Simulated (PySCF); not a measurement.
# CH3ClN2: the cost of one run

The runs use PySCF 2.14.0; levels as typed in each script, gas phase, geometry from GFN2-xTB.

**1. Starting geometry**

SMILES `N#N.CCl`, 7 atoms, charge 0, spin multiplicity 1.

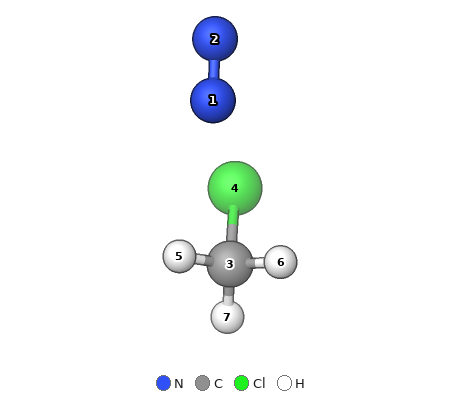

The geometry (nitrogen blue, carbon grey, chlorine green, hydrogen white); atoms are numbered from 1 in the order of the file.

As a file:

```xyz
7
charge 0, multiplicity 1
N    -1.7740   -0.5253   -0.0269
N    -2.5536    0.2469    0.0225
C     1.4224   -1.0186    0.0092
Cl    1.0154    0.7121   -0.0036
H     0.8806   -1.4995   -0.7986
H     1.1228   -1.4295    0.9680
H     2.4940   -1.1162   -0.1331
```

**2. Binding of the two fragments (CAM-B3LYP/aug-cc-pvdz)**

Contents of input.py:

```python
import numpy as np
from pyscf import gto, scf, dft
from pyscf.scf import atom_ks, atom_hf
from scipy.linalg import block_diag
from pyscf.dispersion import dftd3

def solve(mol, dm0=None, hcore=None):
    mf = (dft.UKS if mol.spin else dft.RKS)(mol, xc='camb3lyp')
    mf.grids.level = 3
    mf = mf.density_fit(auxbasis='def2-universal-jkfit')
    mf.conv_tol, mf.max_cycle = 1e-8, 80
    if hcore is not None:
        mf.get_hcore = lambda *args: hcore
    mf.kernel(dm0)
    if not mf.converged:
        mf = mf.newton().run(mf.mo_coeff, mf.mo_occ, max_cycle=30)
    assert mf.converged, 'SCF not converged'
    return mf

mol = gto.M(atom='''
N     -1.77402    -0.52534    -0.02689
N     -2.55360     0.24692     0.02252
C      1.42236    -1.01861     0.00925
Cl     1.01540     0.71211    -0.00360
H      0.88055    -1.49955    -0.79864
H      1.12283    -1.42951     0.96803
H      2.49400    -1.11617    -0.13306
''', basis='aug-cc-pvdz', charge=0, spin=0, verbose=4)
mol_a = gto.M(atom='''
N     -1.77402    -0.52534    -0.02689
N     -2.55360     0.24692     0.02252
ghost-C      1.42236    -1.01861     0.00925
ghost-Cl     1.01540     0.71211    -0.00360
ghost-H      0.88055    -1.49955    -0.79864
ghost-H      1.12283    -1.42951     0.96803
ghost-H      2.49400    -1.11617    -0.13306
''', basis='aug-cc-pvdz', charge=0, spin=0, verbose=4)
mol_b = gto.M(atom='''
ghost-N     -1.77402    -0.52534    -0.02689
ghost-N     -2.55360     0.24692     0.02252
C      1.42236    -1.01861     0.00925
Cl     1.01540     0.71211    -0.00360
H      0.88055    -1.49955    -0.79864
H      1.12283    -1.42951     0.96803
H      2.49400    -1.11617    -0.13306
''', basis='aug-cc-pvdz', charge=0, spin=0, verbose=4)
ab, a, b = solve(mol), solve(mol_a), solve(mol_b)
e_int = ab.e_tot - a.e_tot - b.e_tot
print('counterpoise-corrected interaction energy / kcal/mol', e_int * 627.5095)
def disp(atoms, charge):
    m = gto.M(atom=atoms, charge=charge, basis='sto-3g', spin=None, unit='Bohr', verbose=0)
    return dftd3.DFTD3Dispersion(m, xc='camb3lyp', version='d3bj').get_dispersion()['energy']
e_disp = disp(mol._atom, mol.charge) - disp(mol._atom[:2], mol_a.charge) - disp(mol._atom[2:], mol_b.charge)
print('D3(BJ) part / kcal/mol', e_disp * 627.5095)
# spherically averaged free atoms, for the promolecule
atm = atom_ks.get_atm_nrks(mol, xc='camb3lyp')
pro = block_diag(*[(atm[a[0]][2] * atm[a[0]][3]) @ atm[a[0]][2].T for a in mol._atom])
np.savez('result.npz', e_int=e_int, e_disp=e_disp, dm_a=a.make_rdm1(), dm_b=b.make_rdm1(), c=ab.mo_coeff, occ=ab.mo_occ, eps=ab.mo_energy, pro=pro, d=[f.dip_moment(verbose=0) for f in (ab, a, b)])
```

On the command line:

```bash
OMP_NUM_THREADS=1 python input.py
```

**Question.** How long does this run take on 1 thread of AMD EPYC 7R43 (Zen 3), shared host, and how much memory does it need?

About 18 s, with a peak of 0.62 GiB.
